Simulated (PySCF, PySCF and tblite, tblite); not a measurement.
# C5H10O2: conformers and averaged spectra

Aim: find the conformers of C5H10O2 (`CCCC(=O)OC`), weigh them, and average their properties.

Programs: PySCF 2.14.0 with density-fitted response routines of our own, and tblite 0.8.0. All values are computed, except where a source is named. Atoms count from 0 throughout.

### Step 1. The molecule as given

17 atoms, charge 0, multiplicity 1; geometry from: MMFF94s geometry.

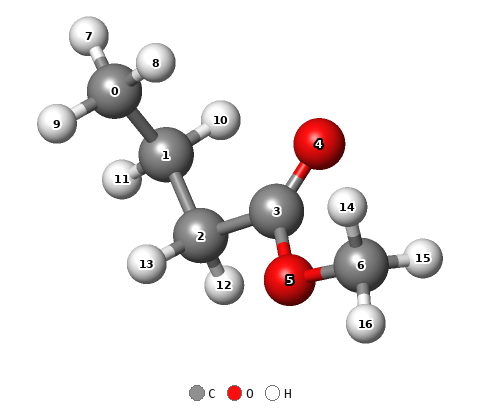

The starting geometry (carbon grey, oxygen red, hydrogen white), atoms numbered.

### Step 2. GFN2-xTB relaxation, conformer 1

The job: settings as JSON, then the geometry in Å.

```
{"job": {"xc": "GFN2-xTB", "basis": "xTB", "kind": "relax"}, "charge": 0, "multiplicity": 1}
C     -2.272700     0.656700     0.070400
C     -1.717400    -0.661900    -0.424300
C     -0.335100    -0.979300     0.193400
C      0.761200    -0.101200    -0.375900
O      0.687600     0.573800    -1.370400
O      1.866100    -0.230500     0.414500
C      2.986700     0.544400    -0.036000
H     -3.268300     0.827700    -0.354600
H     -1.641000     1.497500    -0.220300
H     -2.384400     0.666100     1.166000
H     -1.659700    -0.661000    -1.510900
H     -2.412900    -1.468500    -0.132800
H     -0.086600    -2.015200    -0.019700
H     -0.380000    -0.850000     1.275200
H      2.735700     1.616300    -0.033000
H      3.300100     0.214200    -1.014900
H      3.813800     0.382900     0.668300
```

Run with:

```sh
OMP_NUM_THREADS=1 python ens_run.py task.json out
```

One launch serves the whole session.

Standard output:

```text
step      E/eV     max force
  0    -651.59592    1.215
  1    -651.64074    0.349
  2    -651.64879    0.252
  3    -651.65359    0.204
  4    -651.65647    0.240
  5    -651.65916    0.180
  6    -651.66074    0.082
  7    -651.66151    0.073
  8    -651.66193    0.059
  9    -651.66239    0.054
 10    -651.66273    0.043
 11    -651.66307    0.053
 12    -651.66336    0.053
 13    -651.66361    0.041
 14    -651.66380    0.025
 15    -651.66380    0.025
 16    -651.66387    0.019
 17    -651.66398    0.020
 18    -651.66400    0.031
 19    -651.66406    0.026
 20    -651.66413    0.015
 21    -651.66417    0.016
 22    -651.66424    0.024
 23    -651.66433    0.034
 24    -651.66444    0.034
 25    -651.66451    0.017
 26    -651.66455    0.014
 27    -651.66459    0.018
 28    -651.66466    0.031
 29    -651.66472    0.030
 30    -651.66477    0.018
 31    -651.66480    0.013
 32    -651.66483    0.014
 33    -651.66486    0.016
 34    -651.66489    0.013
 35    -651.66492    0.014
 36    -651.66495    0.013
 37    -651.66499    0.019
 38    -651.66504    0.021
 39    -651.66509    0.016
 40    -651.66515    0.016
 41    -651.66521    0.020
 42    -651.66529    0.027
 43    -651.66537    0.025
 44    -651.66545    0.021
 45    -651.66553    0.021
 46    -651.66562    0.030
 47    -651.66572    0.038
 48    -651.66581    0.032
 49    -651.66590    0.022
 50    -651.66599    0.023
 51    -651.66608    0.026
 52    -651.66616    0.025
 53    -651.66624    0.021
 54    -651.66632    0.019
 55    -651.66639    0.022
 56    -651.66647    0.029
 57    -651.66656    0.027
 58    -651.66668    0.033
 59    -651.66683    0.030
 60    -651.66697    0.046
 61    -651.66709    0.057
 62    -651.66720    0.035
 63    -651.66735    0.026
 64    -651.66745    0.016
 65    -651.66749    0.016
 66    -651.66754    0.013
 67    -651.66759    0.018
 68    -651.66767    0.027
 69    -651.66776    0.030
 70    -651.66781    0.016
 71    -651.66784    0.034
 72    -651.66789    0.023
 73    -651.66795    0.035
 74    -651.66812    0.052
 75    -651.66827    0.049
 76    -651.66846    0.044
 77    -651.66863    0.027
 78    -651.66879    0.044
 79    -651.66888    0.039
 80    -651.66895    0.030
 81    -651.66904    0.022
 82    -651.66907    0.022
 83    -651.66911    0.017
 84    -651.66915    0.015
 85    -651.66919    0.012
 86    -651.66922    0.011
 87    -651.66924    0.010
 88    -651.66926    0.010
 89    -651.66927    0.010
 90    -651.66929    0.011
 91    -651.66930    0.014
 92    -651.66932    0.011
 93    -651.66933    0.014
 94    -651.66935    0.012
 95    -651.66937    0.010
 96    -651.66938    0.015
 97    -651.66940    0.013
 98    -651.66942    0.015
 99    -651.66944    0.012
100    -651.66946    0.010
101    -651.66948    0.015
102    -651.66951    0.013
103    -651.66953    0.011
104    -651.66956    0.010
105    -651.66958    0.009
106    -651.66959    0.013
107    -651.66960    0.008
108    -651.66961    0.007
109    -651.66961    0.005
110    -651.66962    0.005
111    -651.66962    0.005
112    -651.66963    0.005
113    -651.66963    0.006
114    -651.66964    0.007
115    -651.66965    0.008
116    -651.66966    0.010
117    -651.66968    0.013
118    -651.66971    0.017
119    -651.66973    0.017
120    -651.66976    0.013
121    -651.66979    0.012
122    -651.66981    0.012
123    -651.66983    0.014
124    -651.66985    0.013
125    -651.66986    0.010
126    -651.66987    0.007
127    -651.66988    0.009
128    -651.66988    0.009
129    -651.66989    0.006
130    -651.66989    0.006
131    -651.66990    0.005
132    -651.66990    0.006
133    -651.66991    0.004
134    -651.66991    0.004
```

Relaxing gained 0.074 eV and moved the atoms by 0.26 Å on average (rms).

GFN2-xTB relaxation, conformer 2:

The job: settings as JSON, then the geometry in Å.

```
{"job": {"xc": "GFN2-xTB", "basis": "xTB", "kind": "relax"}, "charge": 0, "multiplicity": 1}
C     -2.859000     0.203800    -0.307000
C     -1.538600    -0.516700    -0.286100
C     -0.358800     0.448400    -0.116900
C      0.962500    -0.254400    -0.098100
O      1.123800    -1.472200    -0.169100
O      1.958700     0.653800     0.048400
C      3.272500     0.085900     0.087900
H     -3.681600    -0.504600    -0.414300
H     -2.907600     0.905800    -1.143400
H     -3.034000     0.765200     0.625000
H     -1.419500    -1.102000    -1.202000
H     -1.536600    -1.244900     0.552000
H     -0.481900     1.013900     0.825100
H     -0.354700     1.155200    -0.962600
H      3.366700    -0.581000     0.951700
H      3.990900     0.897400     0.217700
H      3.490100    -0.441500    -0.839200
```

Standard output:

```text
step      E/eV     max force
  0    -651.57428    2.356
  1    -651.61146    2.710
  2    -651.65050    0.319
  3    -651.65576    0.229
  4    -651.66121    0.160
  5    -651.66309    0.121
  6    -651.66509    0.070
  7    -651.66568    0.050
  8    -651.66603    0.041
  9    -651.66618    0.030
 10    -651.66618    0.030
 11    -651.66623    0.022
 12    -651.66631    0.040
 13    -651.66635    0.039
 14    -651.66641    0.041
 15    -651.66649    0.018
 16    -651.66651    0.013
 17    -651.66654    0.011
 18    -651.66656    0.013
 19    -651.66657    0.008
 20    -651.66657    0.004
```

Relaxing gained 0.092 eV and moved the atoms by 0.02 Å on average (rms).

### Step 3. GFN2-xTB relaxation, conformer 3

The job: settings as JSON, then the geometry in Å.

```
{"job": {"xc": "GFN2-xTB", "basis": "xTB", "kind": "relax"}, "charge": 0, "multiplicity": 1}
C     -2.640800     0.430200    -0.580600
C     -1.135200     0.465800    -0.611600
C     -0.529600    -0.737200     0.137200
C      0.965200    -0.696200     0.065200
O      1.632700    -1.332200    -0.729700
O      1.457900     0.128900     1.026400
C      2.888300     0.229600     1.025000
H     -3.021000     0.464900     0.451600
H     -3.027100    -0.474700    -1.062000
H     -3.056800     1.298400    -1.108600
H     -0.781600     1.392900    -0.148000
H     -0.785300     0.466300    -1.639800
H     -0.881700    -1.673900    -0.304500
H     -0.850400    -0.757700     1.180600
H      3.335500    -0.742100     1.229400
H      3.178000     0.913100     1.841000
H      3.244900     0.636000     0.080100
```

Standard output:

```text
step      E/eV     max force
  0    -651.58758    1.443
  1    -651.62762    1.392
  2    -651.64226    0.415
  3    -651.64885    0.223
  4    -651.65485    0.175
  5    -651.65815    0.149
  6    -651.66014    0.100
  7    -651.66080    0.053
  8    -651.66111    0.034
  9    -651.66111    0.034
 10    -651.66120    0.029
 11    -651.66131    0.033
 12    -651.66136    0.030
 13    -651.66141    0.023
 14    -651.66147    0.017
 15    -651.66152    0.021
 16    -651.66163    0.028
 17    -651.66175    0.027
 18    -651.66184    0.020
 19    -651.66190    0.020
 20    -651.66195    0.024
 21    -651.66201    0.023
 22    -651.66206    0.016
 23    -651.66210    0.014
 24    -651.66212    0.015
 25    -651.66214    0.013
 26    -651.66217    0.013
 27    -651.66220    0.015
 28    -651.66222    0.013
 29    -651.66225    0.020
 30    -651.66229    0.020
 31    -651.66233    0.015
 32    -651.66236    0.017
 33    -651.66240    0.016
 34    -651.66244    0.015
 35    -651.66247    0.013
 36    -651.66250    0.014
 37    -651.66252    0.011
 38    -651.66254    0.008
 39    -651.66255    0.006
 40    -651.66255    0.005
 41    -651.66255    0.004
```

Relaxing gained 0.075 eV and moved the atoms by 0.03 Å on average (rms).

**GFN2-xTB relaxation, conformer 4**

The job: settings as JSON, then the geometry in Å.

```
{"job": {"xc": "GFN2-xTB", "basis": "xTB", "kind": "relax"}, "charge": 0, "multiplicity": 1}
C     -1.891800     1.108200    -0.434900
C     -1.409500    -0.281400    -0.789100
C     -0.724100    -0.982000     0.404800
C      0.572100    -0.321100     0.774500
O      0.737600     0.332700     1.805200
O      1.520700    -0.586400    -0.157300
C      2.795300     0.006100     0.128700
H     -1.065200     1.778600    -0.163100
H     -2.597500     1.078800     0.406400
H     -2.421800     1.548900    -1.288700
H     -0.718600    -0.224200    -1.631100
H     -2.263400    -0.893800    -1.101600
H     -0.538000    -2.028700     0.175400
H     -1.386800    -0.978000     1.275600
H      3.194200    -0.383800     1.072100
H      2.707800     1.094600     0.187000
H      3.482000    -0.256500    -0.673900
```

Standard output:

```text
step      E/eV     max force
  0    -651.56466    2.398
  1    -651.60074    2.550
  2    -651.63843    0.266
  3    -651.64372    0.228
  4    -651.64986    0.165
  5    -651.65236    0.129
  6    -651.65462    0.079
  7    -651.65528    0.057
  8    -651.65568    0.040
  9    -651.65594    0.043
 10    -651.65616    0.038
 11    -651.65616    0.038
 12    -651.65625    0.029
 13    -651.65643    0.055
 14    -651.65653    0.042
 15    -651.65670    0.071
 16    -651.65712    0.086
 17    -651.65734    0.051
 18    -651.65760    0.036
 19    -651.65783    0.074
 20    -651.65808    0.083
 21    -651.65826    0.050
 22    -651.65840    0.030
 23    -651.65852    0.036
 24    -651.65860    0.032
 25    -651.65866    0.018
 26    -651.65871    0.019
 27    -651.65879    0.038
 28    -651.65890    0.053
 29    -651.65903    0.047
 30    -651.65918    0.029
 31    -651.65931    0.028
 32    -651.65944    0.038
 33    -651.65956    0.038
 34    -651.65968    0.026
 35    -651.65982    0.029
 36    -651.65996    0.046
 37    -651.66008    0.042
 38    -651.66015    0.023
 39    -651.66020    0.021
 40    -651.66024    0.031
 41    -651.66027    0.031
 42    -651.66030    0.017
 43    -651.66031    0.008
 44    -651.66032    0.011
 45    -651.66033    0.015
 46    -651.66034    0.011
 47    -651.66034    0.005
 48    -651.66035    0.007
 49    -651.66035    0.009
 50    -651.66035    0.007
 51    -651.66036    0.004
```

Relaxing gained 0.096 eV and moved the atoms by 0.06 Å on average (rms).

### Step 4. Shieldings, conformer 1: PBE0/pcSseg-1 in chloroform

The job: settings as JSON, then the geometry in Å.

```
{"job": {"xc": "PBE0", "basis": "pcSseg-1", "solvent": "chloroform", "kind": "nmr", "pop": true}, "charge": 0, "multiplicity": 1}
C     -2.090632     0.723331     0.123703
C     -1.730018    -0.661109    -0.400059
C     -0.368641    -1.122353     0.121265
C      0.753615    -0.294003    -0.460539
O      0.826256     0.085598    -1.598603
O      1.693844    -0.047591     0.462728
C      2.823859     0.700674     0.035669
H     -3.068739     1.025463    -0.242391
H     -1.359942     1.455655    -0.211352
H     -2.112998     0.729364     1.211695
H     -1.695809    -0.639772    -1.490381
H     -2.491594    -1.380593    -0.093534
H     -0.190412    -2.157903    -0.179728
H     -0.319485    -1.066424     1.208845
H      2.558236     1.754358    -0.071804
H      3.183346     0.328071    -0.925356
H      3.582117     0.579264     0.805002
```

Standard output:

```text
coarse grid: 13808 points
cycle   1  E = -346.3783347911  dE =  8.801e-01  |g| = 8.705e-01  |ddm| = 3.455e+00
cycle   2  E = -346.1441524792  dE =  2.342e-01  |g| = 1.437e+00  |ddm| = 1.417e+00
cycle   3  E = -346.5125978403  dE = -3.684e-01  |g| = 2.130e-01  |ddm| = 9.780e-01
cycle   4  E = -346.5207170197  dE = -8.119e-03  |g| = 6.890e-02  |ddm| = 1.692e-01
cycle   5  E = -346.5214356499  dE = -7.186e-04  |g| = 2.051e-02  |ddm| = 4.312e-02
cycle   6  E = -346.5215226827  dE = -8.703e-05  |g| = 4.250e-03  |ddm| = 1.601e-02
cycle   7  E = -346.5215264315  dE = -3.749e-06  |g| = 9.082e-04  |ddm| = 3.333e-03
final grid: 132176 points
cycle   8  E = -346.5849067837  dE = -2.616e-05  |g| = 1.387e-02  |ddm| = 2.657e-02
cycle   9  E = -346.5848659331  dE =  4.085e-05  |g| = 2.049e-02  |ddm| = 2.080e-02
cycle  10  E = -346.5849434911  dE = -7.756e-05  |g| = 2.006e-03  |ddm| = 1.249e-02
cycle  11  E = -346.5849442454  dE = -7.543e-07  |g| = 3.764e-04  |ddm| = 1.287e-03
cycle  12  E = -346.5849442655  dE = -2.006e-08  |g| = 1.734e-04  |ddm| = 3.174e-04
cycle  13  E = -346.5849442711  dE = -5.652e-09  |g| = 2.456e-05  |ddm| = 1.240e-04
cycle  14  E = -346.5849442713  dE = -1.213e-10  |g| = 6.219e-06  |ddm| = 2.242e-05
converged SCF energy = -346.5849442713

GIAO shielding tensors (ppm)
atom      isotropic    diamagn.    paramagn.     s11        s22        s33       span
  0 C      171.596     248.711     -77.114    157.916    169.084    187.789     29.874
  1 C      164.307     247.966     -83.659    160.076    161.028    171.818     11.742
  2 C      147.159     250.610    -103.451    132.331    143.246    165.899     33.568
  3 C        3.617     253.943    -250.327    -92.020     32.277     70.593    162.613
  4 O      -69.103     405.165    -474.268   -338.881   -210.581    342.153    681.034
  5 O      134.023     401.807    -267.784    -55.323    221.952    235.440    290.763
  6 C      133.719     243.535    -109.816    102.109    119.147    179.900     77.790
  7 H       30.572      28.523       2.048     25.901     27.612     38.202     12.301
  8 H       30.860      32.011      -1.150     26.331     31.056     35.193      8.862
  9 H       30.968      30.642       0.326     27.051     28.811     37.042      9.991
 10 H       29.759      31.217      -1.457     25.922     28.111     35.244      9.322
 11 H       30.151      29.667       0.484     25.142     28.378     36.934     11.792
 12 H       29.006      30.036      -1.030     24.918     27.685     34.416      9.498
 13 H       29.445      32.639      -3.194     25.433     29.729     33.174      7.741
 14 H       27.966      29.051      -1.085     23.751     26.047     34.100     10.349
 15 H       27.348      28.111      -0.763     23.754     25.575     32.714      8.961
 16 H       27.842      27.463       0.379     23.900     26.186     33.440      9.540
```

It took 20 s on 1 thread of Arm Neoverse V1, shared host; peak memory 0.87 GiB.

This run: HOMO -8.10 eV, LUMO 0.34 eV; dipole 2.03 D.

### Step 5. Shieldings, conformer 2: PBE0/pcSseg-1 in chloroform

The job: settings as JSON, then the geometry in Å.

```
{"job": {"xc": "PBE0", "basis": "pcSseg-1", "solvent": "chloroform", "kind": "nmr", "pop": false}, "charge": 0, "multiplicity": 1}
C     -2.872280     0.204586    -0.306278
C     -1.536373    -0.525663    -0.277451
C     -0.372879     0.448399    -0.120418
C      0.960548    -0.258921    -0.088223
O      1.132843    -1.445155    -0.168331
O      1.961952     0.624948     0.046638
C      3.274488     0.082603     0.093973
H     -3.690214    -0.502478    -0.418026
H     -2.908296     0.904697    -1.138270
H     -3.024253     0.761401     0.615950
H     -1.402368    -1.094238    -1.198960
H     -1.518496    -1.237497     0.549258
H     -0.470389     1.022088     0.804113
H     -0.353606     1.165179    -0.944485
H      3.370077    -0.604739     0.936811
H      3.948657     0.927047     0.210332
H      3.493592    -0.460227    -0.827570
```

Standard output:

```text
coarse grid: 13808 points
cycle   1  E = -346.3783246704  dE =  8.796e-01  |g| = 8.738e-01  |ddm| = 3.483e+00
cycle   2  E = -346.1407858115  dE =  2.375e-01  |g| = 1.446e+00  |ddm| = 1.449e+00
cycle   3  E = -346.5142421503  dE = -3.735e-01  |g| = 2.091e-01  |ddm| = 1.005e+00
cycle   4  E = -346.5219871274  dE = -7.745e-03  |g| = 6.971e-02  |ddm| = 1.688e-01
cycle   5  E = -346.5227293762  dE = -7.422e-04  |g| = 1.981e-02  |ddm| = 4.325e-02
cycle   6  E = -346.5228109707  dE = -8.159e-05  |g| = 4.152e-03  |ddm| = 1.567e-02
cycle   7  E = -346.5228145326  dE = -3.562e-06  |g| = 9.959e-04  |ddm| = 3.374e-03
final grid: 132176 points
cycle   8  E = -346.5857718124  dE = -2.641e-05  |g| = 1.429e-02  |ddm| = 2.668e-02
cycle   9  E = -346.5857310681  dE =  4.074e-05  |g| = 2.078e-02  |ddm| = 2.200e-02
cycle  10  E = -346.5858107089  dE = -7.964e-05  |g| = 2.070e-03  |ddm| = 1.309e-02
cycle  11  E = -346.5858115151  dE = -8.062e-07  |g| = 3.666e-04  |ddm| = 1.332e-03
cycle  12  E = -346.5858115339  dE = -1.885e-08  |g| = 1.761e-04  |ddm| = 3.151e-04
cycle  13  E = -346.5858115396  dE = -5.738e-09  |g| = 2.620e-05  |ddm| = 1.259e-04
cycle  14  E = -346.5858115398  dE = -1.446e-10  |g| = 6.480e-06  |ddm| = 2.560e-05
converged SCF energy = -346.5858115398

GIAO shielding tensors (ppm)
atom      isotropic    diamagn.    paramagn.     s11        s22        s33       span
  0 C      171.956     245.191     -73.235    162.477    165.185    188.206     25.729
  1 C      165.282     247.587     -82.305    156.712    166.374    172.761     16.049
  2 C      147.639     252.589    -104.950    123.794    137.516    181.607     57.814
  3 C        3.653     254.122    -250.470    -90.919     33.183     68.695    159.615
  4 O      -82.871     405.199    -488.070   -374.166   -203.532    329.084    703.250
  5 O      146.396     402.162    -255.766    -45.657    232.272    252.572    298.229
  6 C      133.290     242.452    -109.162    103.061    117.820    178.988     75.927
  7 H       30.408      27.115       3.293     25.632     27.797     37.795     12.164
  8 H       30.829      28.815       2.014     26.587     28.930     36.970     10.383
  9 H       30.831      29.012       1.819     26.593     28.932     36.969     10.376
 10 H       30.156      31.970      -1.814     25.169     30.053     35.247     10.078
 11 H       30.150      32.190      -2.040     25.152     30.057     35.241     10.090
 12 H       29.313      33.022      -3.709     24.852     30.067     33.020      8.168
 13 H       29.312      32.765      -3.453     24.844     30.067     33.025      8.181
 14 H       27.746      28.113      -0.367     23.952     25.606     33.680      9.728
 15 H       27.785      27.097       0.689     23.926     26.170     33.260      9.335
 16 H       27.756      27.844      -0.088     23.951     25.604     33.714      9.762
```

Wall time 18 s (1 thread of Arm Neoverse V1, shared host); peak memory 0.98 GiB.

This run: HOMO -8.11 eV, LUMO 0.43 eV; dipole 2.06 D.

(Continued in part 2 of 3.)
